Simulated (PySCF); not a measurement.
## Two runs on BCl

System: BCl.
Method of the first run: TDDFT PBE0/def2-SVP, vertical, gas phase, core orbitals frozen in the response (PySCF 2.14.0).

The geometry comes from this level: PBE0-D3(BJ)/def2-SVP. Text and figures count atoms from 1; the logs count them from 0 in places.

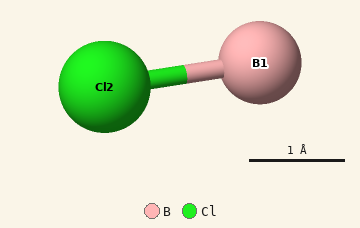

**Figure 1.** The structure (ball-and-stick view, seen at an oblique angle; atoms are numbered from 1 in the order of the input). Bond lengths as drawn: B–Cl 1.72 Å.

**The input, the first run**
```
{"job": {"kind": "uv", "xc": "PBE0", "basis": "def2-SVP"}, "charge": 0, "multiplicity": 1}
B      0.883217    -0.085780     0.008674
Cl    -0.833497    -0.001930    -0.030894
```

The first line tells a small driver script what to run in PySCF; the rest is the geometry in Å.

Launched with:
```bash
OMP_NUM_THREADS=1 python <driver script> task.json out
```

Hardware: 1 CPU thread, shared host.

**Output (the first run)**
```
coarse grid: 2712 points
cycle   1  E = -484.5679535657  dE =  8.113e-02  |g| = 1.592e-01  |ddm| = 1.402e+00
cycle   2  E = -484.5605381574  dE =  7.415e-03  |g| = 2.214e-01  |ddm| = 4.100e-01
cycle   3  E = -484.5762972244  dE = -1.576e-02  |g| = 1.244e-02  |ddm| = 2.598e-01
cycle   4  E = -484.5763544792  dE = -5.725e-05  |g| = 1.257e-03  |ddm| = 1.737e-02
cycle   5  E = -484.5763550867  dE = -6.074e-07  |g| = 4.694e-04  |ddm| = 3.136e-03
final grid: 22960 points
cycle   6  E = -484.6255697486  dE = -4.376e-06  |g| = 1.109e-03  |ddm| = 7.253e-03
cycle   7  E = -484.6255698754  dE = -1.268e-07  |g| = 8.792e-04  |ddm| = 2.843e-03
cycle   8  E = -484.6255700562  dE = -1.808e-07  |g| = 2.326e-04  |ddm| = 1.172e-03
cycle   9  E = -484.6255700762  dE = -2.000e-08  |g| = 2.507e-05  |ddm| = 3.237e-04
cycle  10  E = -484.6255700764  dE = -2.200e-10  |g| = 5.678e-06  |ddm| = 3.698e-05
converged SCF energy = -484.6255700764

Static polarisability (au): isotropic 25.467, principal 21.898 21.898 32.605

Singlet excitations
state   eV       nm        f      main configurations
  1   4.4798    276.8   0.08150   H->L+1 0.84, H->L 0.15
  2   4.4798    276.8   0.08150   H->L 0.84, H->L+1 0.15
  3   7.3044    169.7   0.00000   H-1->L 0.46, H-2->L+1 0.46
  4   7.4667    166.0   0.00000   H-2->L+1 0.50, H-1->L 0.50
  5   7.4667    166.0   0.00000   H-1->L+1 0.50, H-2->L 0.50
  6   8.6938    142.6   0.00394   H->L+2 0.31, H-2->L 0.30, H-1->L+1 0.30
  7  10.2272    121.2   0.00510   H->L+3 0.86, H->L+2 0.12
  8  10.5646    117.4   1.26050   H->L+2 0.56, H-2->L 0.14, H-1->L+1 0.14
  9  11.2390    110.3   0.13183   H-3->L+1 0.76, H-3->L 0.22
 10  11.2390    110.3   0.13183   H-3->L 0.76, H-3->L+1 0.22

Triplet excitations (Tamm-Dancoff, eV): 2.0691 2.0691 6.6288 6.8974
```

For the second run the input was changed thus:
```diff
-"basis": "def2-SVP"
+"basis": "6-31+G*"
```

What does this change do to the results?

The total energy of the second run is 92.3 kcal/mol lower, which measures the change of settings and not a stability. The HOMO goes from −7.33 to −7.52 eV. The LUMO goes from −1.77 to −1.88 eV. The dipole moment goes from 1.77 to 1.36 D. The lowest excitation goes from 4.48 to 4.57 eV. The strongest computed line goes from 10.56 to 7.59 eV (the strongest in each run, whichever transition that is). The number of SCF iterations is the same. The basis functions go from 32 to 40.

**Output (the second run)**
```
coarse grid: 2712 points
cycle   1  E = -484.7802249027  dE =  1.092e-01  |g| = 1.617e-01  |ddm| = 1.303e+00
cycle   2  E = -484.7718786352  dE =  8.346e-03  |g| = 2.275e-01  |ddm| = 4.435e-01
cycle   3  E = -484.7890672307  dE = -1.719e-02  |g| = 1.213e-02  |ddm| = 2.857e-01
cycle   4  E = -484.7891252749  dE = -5.804e-05  |g| = 9.485e-04  |ddm| = 2.557e-02
cycle   5  E = -484.7891257947  dE = -5.199e-07  |g| = 1.589e-04  |ddm| = 2.390e-03
final grid: 22960 points
cycle   6  E = -484.7727044449  dE = -3.918e-06  |g| = 1.236e-03  |ddm| = 1.073e-02
cycle   7  E = -484.7727048183  dE = -3.734e-07  |g| = 7.945e-04  |ddm| = 3.295e-03
cycle   8  E = -484.7727050204  dE = -2.020e-07  |g| = 1.361e-04  |ddm| = 1.228e-03
cycle   9  E = -484.7727050251  dE = -4.727e-09  |g| = 4.842e-05  |ddm| = 2.078e-04
cycle  10  E = -484.7727050259  dE = -8.301e-10  |g| = 4.136e-06  |ddm| = 7.464e-05
converged SCF energy = -484.7727050259

Static polarisability (au): isotropic 29.327, principal 24.250 24.250 39.481

Singlet excitations
state   eV       nm        f      main configurations
  1   4.5747    271.0   0.08889   H->L 0.98
  2   4.5747    271.0   0.08889   H->L+1 0.98
  3   7.0238    176.5   0.04267   H->L+2 0.96
  4   7.2770    170.4   0.00000   H-1->L 0.49, H-2->L+1 0.49
  5   7.4226    167.0   0.00000   H-2->L+1 0.49, H-1->L 0.49
  6   7.4226    167.0   0.00000   H-1->L+1 0.49, H-2->L 0.49
  7   7.5908    163.3   0.27516   H->L+3 0.96
  8   7.8091    158.8   0.07176   H->L+4 0.99
  9   7.8091    158.8   0.07175   H->L+5 0.99
 10   8.3945    147.7   0.07594   H->L+6 0.67, H-2->L 0.13, H-1->L+1 0.13

Triplet excitations (Tamm-Dancoff, eV): 2.1546 2.1546 6.5301 6.6446
```

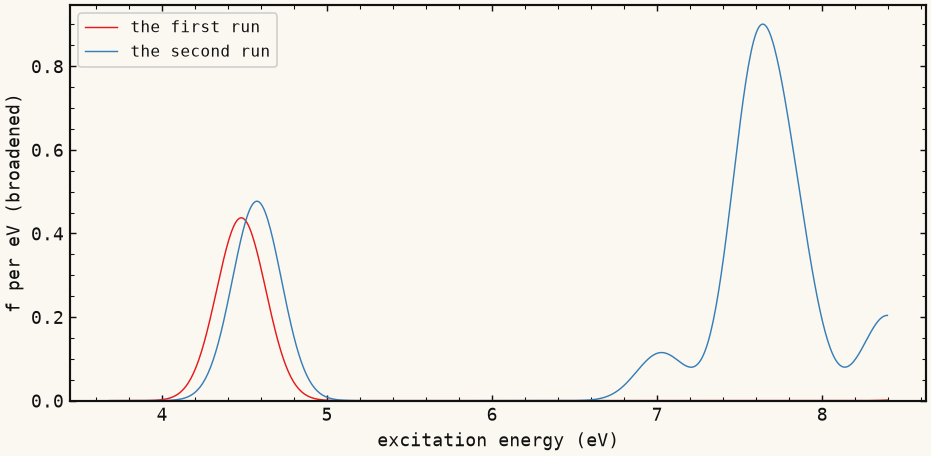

**Figure 2.** Absorption of the two runs from their computed states, each broadened by a Gaussian of 0.35 eV full width; the range ends where the shorter list of states ends.

**The two runs side by side**

```csv
quantity,the first run,the second run
outcome,converged,converged
total energy (hartree),−484.625570,−484.772705
HOMO (eV),−7.33,−7.52
LUMO (eV),−1.77,−1.88
dipole moment (D),1.77,1.36
lowest excitation (eV),4.48,4.57
SCF iterations,10,10
strongest computed line (eV),10.56,7.59
basis functions,32,40
```

Wall-clock times with 2 atoms in the input: TDDFT PBE0/def2-SVP, 0.49 s; TDDFT PBE0/6-31+G*, 0.63 s. They ran on one thread of Intel Xeon Platinum 8488C. This isn't a like-for-like benchmark. The machines were shared, so the times are rough.
